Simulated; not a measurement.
# The atoms of 80SiO₂–10CaO–10Al₂O₃ (mol %) glass

An 80SiO₂–10CaO–10Al₂O₃ (mol %) glass at 2.51 g/cm³. 62 atoms were melted at 4000 K with the pair potential of Pedone and co-workers (2006) and cooled to 300 K at 60 K/ps. After that cell and atoms were relaxed with PBEsol, which took the density from 2.38 to 2.51 g/cm³. The frame is the periodic cell; solids at its faces reach over the edge.

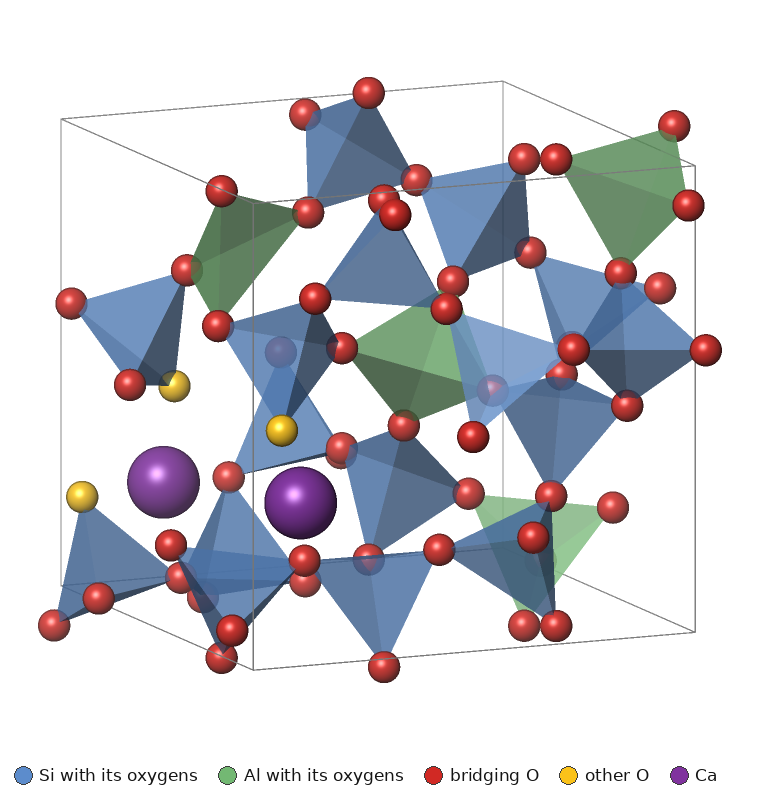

Each solid has a Si or Al atom inside and that atom's oxygens at its corners. 37 of the 40 oxygens (red) bridge: they belong to two or more such atoms. The other 3 (yellow) don't. Neighbouring polyhedra share one corner each, never an edge.

Values given without a source come from calculations.

The run (cell relaxation, PBEsol, CaAl2Si8O20, 62 atoms, k-mesh 1×1×1, cutoff 420 eV) took 1.9 min on 8 threads of Intel Xeon at 2.70GHz, shared host.
